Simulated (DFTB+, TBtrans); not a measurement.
# Alkanediamine-3 between two Au chains: one junction, four ways to compute it

The conductance of alkanediamine-3 between two Au chains at zero bias, for electrons of each energy, on one geometry, by PBE and DZP basis (SIESTA); PBE and SZ basis (SIESTA); GFN1-xTB (DFTB+); GFN2-xTB (DFTB+). SZ, SZP and DZP are atomic-orbital bases of growing size. The atoms stand where they were built, without relaxation. Spin–orbit coupling is left out. Both spins are treated alike.

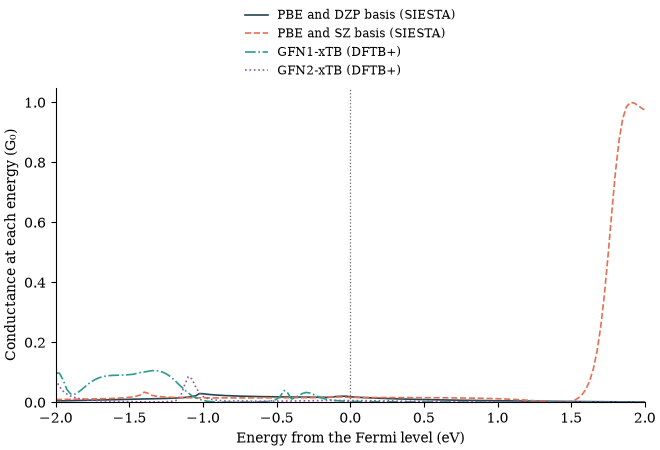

| run | conductance at the Fermi level (G₀ = 2e²/h) |
| --- | --- |
| PBE and DZP basis (SIESTA) | 0.0184 |
| PBE and SZ basis (SIESTA) | 0.0165 |
| GFN1-xTB (DFTB+) | 0.00323 |
| GFN2-xTB (DFTB+) | 0.00622 |

At the Fermi level the largest conductance, 0.0184 G₀ (PBE and DZP basis (SIESTA)), is 5.7 times the smallest, 0.00323 G₀ (GFN1-xTB (DFTB+)). The largest difference from the first one anywhere in the window is 1.00 G₀. Peaks and dips narrower than the step between energies can be missed or misdrawn.

Wall times in the study that this comes from, which may hold more runs than are used here (H10Au10C3N2, 25 atoms, k-mesh 1×1×2, transverse mesh 1×1), all on 1 thread of Intel Xeon 6975P-C (Granite Rapids), shared host:

| program | run | level | basis | wall time |
| --- | --- | --- | --- | --- |
| TBtrans | transmission | PBE | DZP | 3.2 s |
| TBtrans | transmission | PBE | SZ | 1.1 s |
| DFTB+ | whole script | GFN1-xTB | – | 0.57 s |
| DFTB+ | whole script | GFN2-xTB | – | 0.6 s |

Each time is that of one step. Some steps read the files of earlier runs, which need not all be listed here.
